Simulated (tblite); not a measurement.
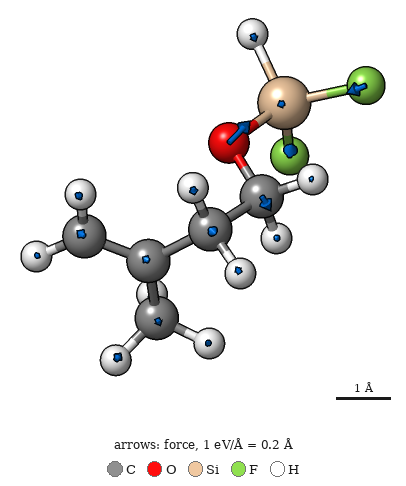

Starting geometry of C$_{5}$H$_{10}$F$_{2}$OSi with the computed forces as blue arrows. Style: ball-and-stick. Shown from a free direction.

Level of theory: GFN2-xTB geometry optimisation, gas phase (tblite). 

Q: Is this structure relaxed? If not, where do the atoms go?

A: It isn't relaxed: the largest force vector, on the O atom, is 3.56 eV/Å. The final displacements have little in common with the starting forces (cosine between the two patterns 0.29). The atom that moves furthest after the best rigid fit is an H atom (2.00 Å). Largest moves by element: H 2.00 Å, F 1.64 Å, O 1.16 Å, Si 0.77 Å, C 0.72 Å. Some distances before and after: O–Si 1.709 → 1.593 Å, F–Si 1.686 → 1.589 Å, H–Si 1.468 → 1.435 Å, C–C 1.499 → 1.530 Å. Bond angles that change, for instance: C–O–Si 113.6° → 135.1°, O–Si–H 107.6° → 118.7°, O–Si–F 113.0° → 103.1°. Groups turn about O–Si by about 120°, C–O by about 115°, C–C by about 25°. The energy falls by 1.053 eV in 198 geometry steps. Cost: 1.3 s on 1 thread of Arm Neoverse V2, on a shared host.
